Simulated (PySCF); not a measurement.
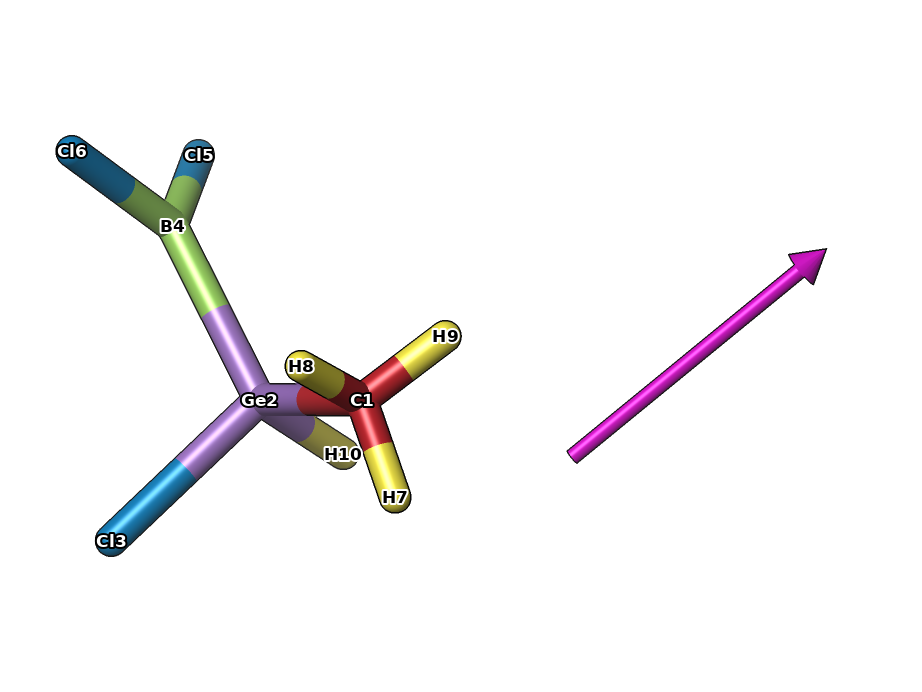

The arrow beside the molecule shows the direction of the dipole moment, from the negative to the positive end (its length means nothing). Computed geometry: GFN2-xTB optimisation. No frequency run is at hand to confirm it as a minimum. Level of theory: ωB97X-D/def2-SVPD, gas phase (PySCF 2.14.0).

### Estimate the dipole moment.

2.24 D; it points from the side of Cl3 to the side of H9 (the outermost atoms at the two ends).

The geometry is semi-empirical. Around B, Ge such bond lengths and angles can be off by a tenth of an ångström or more and by several degrees, and values that hang on the shape move with them.

Cost: the TDDFT wB97X-D/def2-SVPD run behind this (10 atoms in its input) took 38 s (wall time) on one thread of Arm Neoverse V1, with a peak memory of 0.77 GiB. The host was shared with other jobs, which can slow a run.
